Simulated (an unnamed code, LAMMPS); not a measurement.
# A ladder of settings on Mg2+ triflate in trimethyl phosphate and diglyme at 380 K (131 atoms), part 4 of 4

One fixed geometry of Mg2+ triflate in trimethyl phosphate and diglyme at 380 K (131 atoms) is solved on a ladder of settings. A setting counts as converged where the r.m.s. difference of forces stays under 1 % of the r.m.s. force.

unnamed code; Kohn-Sham DFT, PBE+D3(BJ), PAW (set soft_2), plane waves.

The cell: 26 C, 28 O, 64 H, 4 P, 2 S, 6 F and 1 Mg. The network of contacts between molecules at the start is that of the classical potential that made the cell. The density was typed from a rule of thumb and may lie off the real one at this temperature. Sampling is at Γ alone, for a cell whose shortest periodic width is 12 Å.

So far. Step 10 (Functional r2SCAN+D3(BJ) (500 eV)): Forces differ from the reference by 211 meV/Å r.m.s., 20 % of their size; the pressure by -2.1 GPa and the gap by +0.70 eV. It took 16 s and 11 cycles; the reference's time can't be set against it, since the two runs asked for unlike analyses. Step 11 (Support functions high): Forces differ from the reference by 5.2 meV/Å r.m.s., 0.50 % of their size, within a tolerance of 1 %; the energy by -4.7 meV/atom and the pressure by -0.030 GPa.

### Step 14. Structure statistics

Bonds and neighbours are counted at the geometry of the runs.

Density 1.18 g/cm³, 12.34 Å³ an atom.

g(r), total and by pair (bins of 0.2 Å):

| r (Å) | total | H-H | H-O | H-C | H-F | H-P | H-S |
| --- | --- | --- | --- | --- | --- | --- | --- |
| 1.00 | 2.04 | 0.00 | 0.00 | 10.55 | 0.00 | 0.00 | 0.00 |
| 1.20 | 1.95 | 0.00 | 0.00 | 10.05 | 0.00 | 0.00 | 0.00 |
| 1.40 | 1.40 | 0.00 | 0.00 | 0.00 | 0.00 | 0.00 | 0.00 |
| 1.60 | 0.67 | 0.56 | 0.00 | 0.00 | 0.00 | 0.00 | 0.00 |
| 1.80 | 1.14 | 4.68 | 0.10 | 0.00 | 0.00 | 0.00 | 0.00 |
| 2.00 | 1.17 | 0.40 | 3.83 | 0.64 | 0.00 | 0.00 | 0.00 |
| 2.20 | 0.85 | 0.75 | 1.74 | 0.74 | 0.66 | 0.00 | 0.00 |
| 2.40 | 0.69 | 0.91 | 0.55 | 0.39 | 0.56 | 0.41 | 0.00 |
| 2.60 | 1.06 | 0.78 | 0.70 | 0.87 | 0.72 | 2.59 | 0.00 |
| 2.80 | 0.79 | 0.67 | 1.11 | 0.34 | 0.63 | 2.54 | 0.66 |
| 3.00 | 0.90 | 0.81 | 1.25 | 0.56 | 0.93 | 2.25 | 0.00 |
| 3.20 | 0.97 | 0.77 | 1.15 | 0.87 | 1.01 | 0.74 | 0.98 |
| 3.40 | 0.92 | 0.93 | 0.77 | 1.13 | 1.29 | 1.70 | 0.85 |
| 3.60 | 0.80 | 0.65 | 0.86 | 0.90 | 1.18 | 1.79 | 0.78 |
| 3.80 | 0.89 | 0.98 | 0.74 | 0.78 | 0.34 | 0.35 | 3.15 |
| 4.00 | 1.08 | 0.88 | 1.12 | 1.13 | 0.83 | 1.26 | 1.59 |
| 4.20 | 1.14 | 1.15 | 1.49 | 1.10 | 1.15 | 0.57 | 0.56 |
| 4.40 | 1.04 | 1.06 | 0.95 | 1.17 | 0.87 | 1.53 | 1.56 |
| 4.60 | 1.06 | 1.05 | 1.30 | 1.01 | 1.35 | 0.60 | 0.47 |
| 4.80 | 1.06 | 1.09 | 1.20 | 1.06 | 1.31 | 0.66 | 2.38 |
| 5.00 | 1.02 | 0.95 | 0.86 | 1.22 | 1.41 | 1.41 | 1.21 |
| 5.20 | 1.07 | 1.18 | 0.94 | 1.08 | 1.29 | 0.73 | 1.10 |
| 5.40 | 0.84 | 0.90 | 0.78 | 0.83 | 0.76 | 0.88 | 0.69 |
| 5.60 | 1.00 | 0.83 | 1.12 | 0.95 | 0.80 | 1.03 | 1.12 |
| 5.80 | 0.97 | 0.92 | 0.95 | 1.12 | 0.84 | 0.74 | 1.34 |

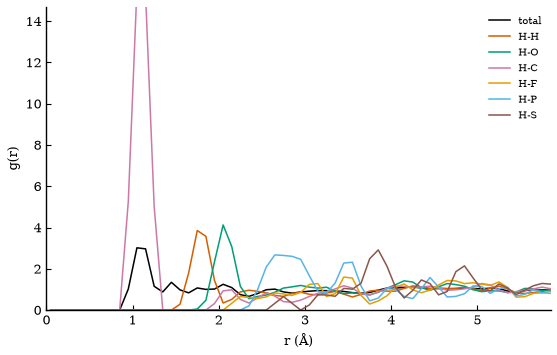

Pair distribution functions, lightly smoothed, with peaks cut at 14.

Bonds by pair of elements; cutoffs follow the first minimum of g(r), held within bounds set by covalent radii, and pairs that aren't listed don't count as bonded:

| pair A-B | cutoff (Å) | bonds | mean length (Å) | spread (Å) | shortest (Å) | B about A | A about B |
| --- | --- | --- | --- | --- | --- | --- | --- |
| H-C | 1.34 | 64 | 1.10 | 0.035 | 1.01 | 1 | 2.46 |
| O-C | 1.73 | 24 | 1.43 | 0.029 | 1.37 | 0.857 | 0.923 |
| O-P | 2.08 | 16 | 1.60 | 0.052 | 1.49 | 0.571 | 4 |
| O-S | 1.88 | 6 | 1.46 | 0.012 | 1.44 | 0.214 | 3 |
| O-Mg | 2.48 | 6 | 2.01 | 0.07 | 1.91 | 0.214 | 6 |
| C-C | 1.85 | 4 | 1.51 | 0.021 | 1.48 | 0.308 | 0.308 |
| C-F | 1.62 | 6 | 1.37 | 0.022 | 1.33 | 0.231 | 1 |
| C-S | 2.21 | 2 | 1.91 | 0.004 | 1.91 | 0.077 | 1 |

How many atoms have how many bonded neighbours:

| element | mean | 1 | 2 | 3 | 4 | 6 |
| --- | --- | --- | --- | --- | --- | --- |
| C | 4 | 0 | 0 | 0 | 26 | 0 |
| F | 1 | 6 | 0 | 0 | 0 | 0 |
| H | 1 | 64 | 0 | 0 | 0 | 0 |
| Mg | 6 | 0 | 0 | 0 | 0 | 1 |
| O | 1.86 | 8 | 16 | 4 | 0 | 0 |
| P | 4 | 0 | 0 | 0 | 4 | 0 |
| S | 4 | 0 | 0 | 0 | 2 | 0 |

By these cutoffs all C atoms have 4, all F atoms have 1, all H atoms have 1 and all Mg atoms have 6 bonded neighbours.

The surroundings of C86, which bears the longest force, nearest first, numbered as they follow in the input and with coordinates relative to it.

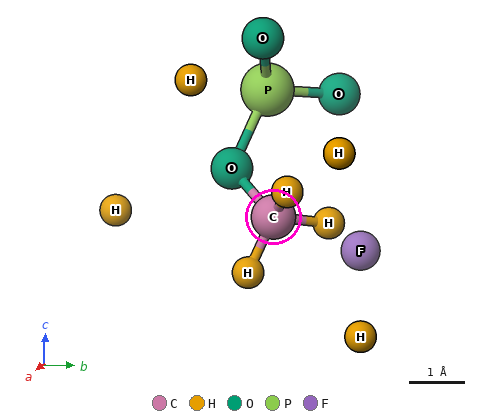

The atoms of the table, within 3.6 Å (arrows a, b, c point along x, y, z); some may hide others; the central atom is ringed.

| atom | x | y | z | distance (Å) | bonds | Löwdin charge (e) | Fx | Fy | Fz (eV/Å) |
| --- | --- | --- | --- | --- | --- | --- | --- | --- | --- |
| C86 | 0.00 | 0.00 | 0.00 | 0.00 | 4 | -0.21 | -3.79 | 2.03 | -2.15 |
| H94 | 0.77 | 0.36 | 0.58 | 1.03 | 1 | 0.21 | 2.63 | 0.56 | 0.82 |
| H92 | 0.16 | -0.41 | -1.03 | 1.12 | 1 | 0.22 | 0.46 | 0.08 | 0.84 |
| H93 | -0.73 | 0.91 | -0.16 | 1.17 | 1 | 0.17 | 1.37 | -1.08 | -0.08 |
| O85 | -0.75 | -0.92 | 0.75 | 1.40 | 2 | -0.53 | -1.57 | -1.32 | 1.94 |
| P83 | -1.53 | -0.44 | 2.12 | 2.65 | 4 | 2.12 | 0.61 | 0.30 | -2.42 |
| F130 | -2.78 | 1.18 | -0.92 | 3.15 | 1 | -0.23 | -0.55 | -0.73 | -0.36 |
| H12 | 1.67 | 1.96 | -1.87 | 3.18 | 1 | 0.18 | 0.35 | -0.48 | 0.38 |
| O84 | -2.43 | 0.74 | 1.99 | 3.22 | 1 | -0.79 | 0.91 | -0.65 | 0.49 |
| H90 | 1.28 | -1.40 | 2.61 | 3.23 | 1 | 0.21 | 0.28 | 0.13 | -0.46 |
| O82 | -0.42 | -0.38 | 3.21 | 3.26 | 2 | -0.56 | 0.84 | 1.47 | 0.91 |
| H63 | -1.07 | -3.09 | -0.19 | 3.28 | 1 | 0.19 | -2.42 | -0.73 | 0.17 |
| H108 | 2.73 | 1.62 | 1.62 | 3.57 | 1 | 0.19 | 0.33 | 0.25 | 0.04 |

The column of bonds counts only the pairs H-C within 1.34 Å, O-C within 1.73 Å, O-P within 2.08 Å, O-S within 1.88 Å, O-Mg within 2.48 Å, C-C within 1.85 Å, C-F within 1.62 Å, C-S within 2.21 Å; other neighbours, such as metal atoms beside each other in a compound, aren't counted, and periodic images can show an atom twice.

### Step 15. What came out

```json
{
  "free energy per atom": "-267.3968 eV/atom",
  "pressure": "0.1456 GPa",
  "r.m.s. force component": "1.045 eV/Å",
  "gap (highest filled to lowest empty level)": "3.994 eV",
  "wall time of the 9 DFT runs": "7.5 min"
}
```

**Reading.** Tightening the reference moves its forces by 0.001 % with the preset high at the same cutoff, within the tolerance. No finished run tests a higher cutoff or a denser k-mesh on its own, so convergence there is open. Of the other numerical variants, support functions high (0.50 %) stays within 1 % of the reference; cutoff 350 eV (2.2 %) and cutoff 250 eV (32 %) lie over 1 %. Among the changes of functional, dispersion, potentials or spin set against this reference, functional PBE0+D3(BJ) moves the forces most, by 313 meV/Å r.m.s. (30 %). At 131 atoms the run with support functions high takes roughly 43 times the time of plane waves (whose run also made extra analyses, so the like-for-like ratio is larger), in 24 SCF cycles against 11. In energy the support functions at preset levels lie below plane waves at 420 eV. Their grid holds more waves than that cutoff, so part of the difference is likely the reference's own basis error. The gap changes by +2.46 eV with PBE0 (besides, the parameters of the dispersion term change with the functional).

Between filled and empty levels lie 3.99 eV (at Γ alone); a semilocal functional tends to put such gaps too low. In a disordered cell it changes from sample to sample and from frame to frame. By these cutoffs all C atoms have 4, all F atoms have 1, all H atoms have 1 and all Mg atoms have 6 bonded neighbours.

What to keep in mind: The force components of 1.0 eV/Å r.m.s. come partly from thermal motion and partly from the difference between the classical potential and DFT, above all in bond lengths inside molecules. The pressure of a single frame lacks the kinetic term.

Wall times in the study that this comes from, which may hold more runs than are used here (MgP4H64C26S2O28F6, 131 atoms), on shared hosts:

| program | run | level | k-mesh | cutoff | hardware | runs | wall time |
| --- | --- | --- | --- | --- | --- | --- | --- |
| unnamed code | SCF and DOS | PBE+D3(BJ) | 1×1×1 | 420 eV | 8 threads of Intel Xeon 6975P-C (Granite Rapids) | 2 | 6 to 6.9 s each |
| unnamed code | SCF and DOS | PBE+D3(BJ) | 1×1×1 | 350 eV | 8 threads of Intel Xeon 6975P-C (Granite Rapids) | 1 | 4.7 s |
| unnamed code | SCF and DOS (altered settings) | PBE+D3(BJ) | 1×1×1 | 250 eV | 8 threads of Intel Xeon 6975P-C (Granite Rapids) | 1 | 3.4 s |
| unnamed code | SCF and DOS | RPBE+D3(BJ) | 1×1×1 | 420 eV | 8 threads of Intel Xeon 6975P-C (Granite Rapids) | 1 | 6 s |
| unnamed code | SCF and DOS | PBE0+D3(BJ) | 1×1×1 | 420 eV | 8 threads of Intel Xeon 6975P-C (Granite Rapids) | 1 | 75 s |
| unnamed code | SCF and DOS | PBE+D3(BJ) | 1×1×1 | 1500 eV | 8 threads of Intel Xeon 6975P-C (Granite Rapids) | 1 | 71 s |
| unnamed code | SCF and DOS | r2SCAN+D3(BJ) | 1×1×1 | 500 eV | 8 threads of Intel Xeon 6975P-C (Granite Rapids) | 1 | 16 s |
| unnamed code | SCF and DOS | PBE+D3(BJ), high-accuracy support functions | 1×1×1 | 795 eV | 8 threads of Intel Xeon 6975P-C (Granite Rapids) | 1 | 4.3 min |

[Logs are printed without paths, hosts, clocks, repeated set-up lines and the standing remarks that a program may print on its own settings, such as how far it seeks lower states.]

[Hosts, paths, dates, database ids (printed as entryN), source tags and the programs' standing remarks are cut or masked in the printed files.]
